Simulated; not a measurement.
## Run report: Ga4P4C, geometry relaxation (part 1 of 4)

Ga4P4C (slab, 9 atoms in the cell), computed with DFT PBE+D3(BJ), scalar-relativistic, plane waves, PAW, PAW set soft_1, spin-polarised.

The input holds or restrains some coordinates. Forces given for the steps count only the free coordinates. Figures and captions count atoms from 1; the log counts them from 0 in places.

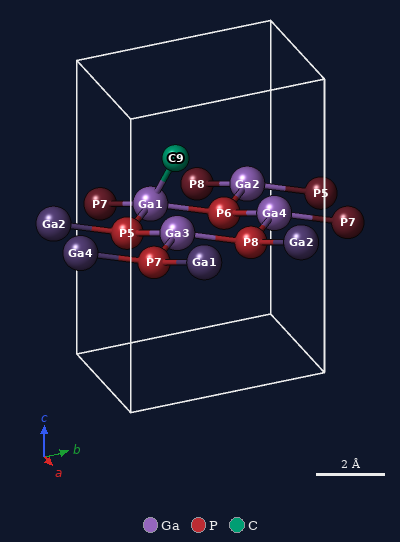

Fig. 1: The input geometry (ball-and-stick view of the cell of the calculation, with the vacuum cut short, seen slightly off an axis; neighbours outside the cell are drawn fainter; atoms are numbered from 1 in the order of the input). An atom can appear more than once, as a periodic image. Near neighbours in the periodic cell (some may lie outside the picture): Ga has 1 C at 1.95 Å and 3 P at 2.28 Å; Ga has 3 P at 2.28 Å; P has 3 Ga at 2.28 Å; C has 1 Ga at 1.95 Å.

**Input file**
```yaml
crystal:
  lattice:
    - [7.762415894, 0.0, 0.0]
    - [-3.881207947, 6.7224493589, 0.0]
    - [0.0, 0.0, 15.8968055074]
  atoms:
    - { symbol: Ga, position: [0.1666666667, 0.3333333333, 0.2765842172] }
    - { symbol: Ga, position: [0.1666666667, 0.8333333333, 0.2765842172] }
    - { symbol: Ga, position: [0.6666666667, 0.3333333333, 0.2765842172] }
    - { symbol: Ga, position: [0.6666666667, 0.8333333333, 0.2765842172] }
    - { symbol: P, position: [0.3333333333, 0.1666666667, 0.251622881] }
    - { symbol: P, position: [0.3333333333, 0.6666666667, 0.251622881] }
    - { symbol: P, position: [0.8333333333, 0.1666666667, 0.251622881] }
    - { symbol: P, position: [0.8333333333, 0.6666666667, 0.251622881] }
    - { symbol: C, position: [0.3333333333, 0.4166666667, 0.3766938465], spin: 2.0 }
basis:
  ecutwfc: 420
kpoints:
  mp_grid: { grid: [6, 6, 1] }
hamiltonian:
  xc: pbe
  pseudopotentials: { kind: paw, paw: { folder: soft_1 } }
  dispersion: d3bj
scf:
  occupations: { method: gaussian, width: 0.05 }
output:
  forces: true
  eigenvalues: true
  populations: true
magnetization:
  spin_polarized: true
relax:
  adjacent_minimum: "off"
  f_tol: 0.025
  max_steps: 16
  constraints: [{ sites: [0, 1, 2, 3, 4, 5, 6, 7] }, { sites: [8], fix: xy }]
efield:
  axis: 3
  dipole_correction: true
  ramp_width: 0.04
```

Launched with:
```bash
dft run input.yaml --threads 2 --pin off --max-ram 6144MiB --backend cpu --events-out ev --progress --plain --runs-dir out
```

**The program's output**
```
Engine: dft, aarch64-unknown-linux-gnu
Pseudopotentials: kind: paw
Pseudopotential: Ga, paw, valence charge 13, recommended cutoff 420 eV (normal), [file]
Pseudopotential: P, paw, valence charge 5, recommended cutoff 420 eV (normal), [file]
Pseudopotential: C, paw, valence charge 4, recommended cutoff 420 eV (normal), [file]
Functional definition: PBE
  parameter kappa = 0.804
  parameter beta = 0.06672455060314922
  exchange = pbe_x(kappa = kappa, mu = beta*pi^2/3)
  correlation = pbe_c(beta = beta)
Crystal: 9 atoms, lattice volume = 829.534 Å³
Basis set: ecut = 420 eV, 16223 PW (Γ), exchange–correlation on 108×108×216 points (8 copies of the dense FFT grid, shifted against one another)
Bands: 48, of which v1, the nominal top of the filled ones, is band 38 counted from 1 (37 counted from 0)
Symmetry: 2 space group operations
k-points: 13 of 36 (time reversal used)
Non-local potential: Ga, projectors of the file, l = 0: 2, l = 1: 2, l = 2: 3, l = 3: 1
Non-local potential: P, projectors of the file, l = 0: 2, l = 1: 2, l = 2: 1
Non-local potential: C, projectors of the file, l = 0: 2, l = 1: 2, l = 2: 1
PAW form: soft (Blöchl's): semilocal exchange-correlation on the pseudo side does not see the compensation charge
PAW one-centre angular grid: Ga, 590 points (default); XC on 64 Gauss nodes
PAW one-centre angular grid: P, 110 points (default); XC on 64 Gauss nodes
PAW one-centre angular grid: C, 110 points (default); XC on 64 Gauss nodes
Initial density: superposition of atomic densities (neutral atoms: chi_scale 0, normalization atom)
Starting moments: Σ|m| = 2 μB on 1 of 9 sites
Initial wavefunctions: pseudopotential atomic-orbital guess
Functional: x = pbe(κ = 0.804, μ = 0.2195149727645171), c = pbe(β = 0.06672455060314922)
```

Run time: the PBE+D3(BJ) relaxation behind this (9 atoms in its input) took 9.7 min on 2 threads of Arm Neoverse N1, with a peak memory of 1.5 GiB. The host was shared, so the time is rough. The program was a development build.
